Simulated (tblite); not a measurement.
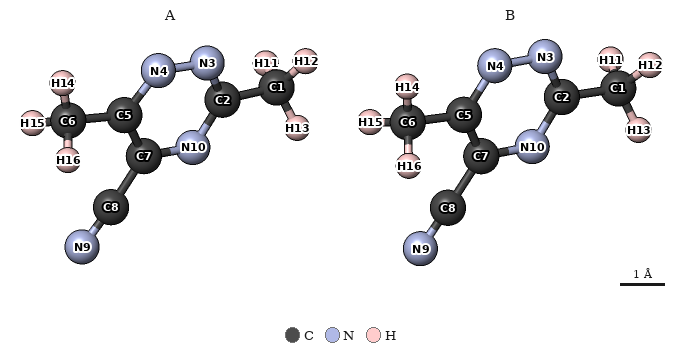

Two geometries of C6H6N4, drawn at one scale. One is the start of a relaxation, the other its converged end. The picture is a ball-and-stick view, seen at a tilt.

Level of theory: GFN2-xTB geometry optimisation, gas phase (tblite 0.8.0). 

Which of the two is the end point?

Answer. Structure A is the relaxed one. After 69 geometry steps the energy has fallen by 0.374 eV. The largest move after the best rigid fit is that of N3, 0.20 Å. Largest moves by element: N 0.20 Å, H 0.16 Å, C 0.09 Å. Among the contacts that change: C5–C7 1.362 → 1.416 Å, C6–H16 1.137 → 1.090 Å, N3–N4 1.336 → 1.298 Å, C7–N10 1.358 → 1.323 Å. Bond angles that change, for instance: H11–C1–H13 113.2° → 108.2°, H12–C1–H13 106.7° → 111.1°, N4–C5–C7 122.2° → 118.3°.
